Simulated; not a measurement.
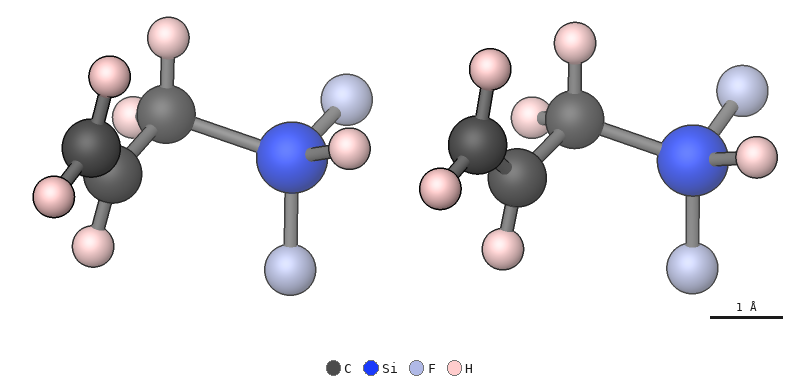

Two geometries of C$_{3}$H$_{6}$F$_{2}$Si (coarse preliminary run), drawn at one scale. One is the start of a relaxation, the other its converged end. A ball-and-stick model, seen from a free direction.

The calculation used an electronic-structure code, RKS PBE-D4/def2-SVP. Settings: force threshold 0.03 eV/Å; at most 200 steps.

### Which one is relaxed?

The left one is the relaxed one. The start comes from a force field. The atom that moves furthest after the best rigid fit is an H atom (0.29 Å). By element the largest moves are H 0.29 Å, F 0.26 Å, C 0.18 Å, Si 0.08 Å. Near-neighbour distances that change, for instance: C–Si 1.781 → 1.875 Å, C–H 1.051 → 1.105 Å, F–Si 1.664 → 1.633 Å, C–C 1.527 → 1.502 Å. Bond angles that change, for instance: C–C–Si 115.4° → 110.1°, C–C–H 106.8° → 111.9°, H–C–H 103.4° → 107.5°. After 9 accepted moves (10 points after the start) the energy has fallen by 0.251 eV. The largest force component goes from 2.6 to 0.015 eV/Å. The line search rejected the trial step at point 3 of the run, counted from 0.

Cost: a run of the calculation behind this (12 atoms in its input) needed 25 s of wall time on 4 threads of Arm Neoverse N1. The command was `dft run in.yaml --threads 4 --pin off --events-out ev --progress --plain --max-ram 10444MiB`. The host was shared, so the time is rough. The program was a development build.
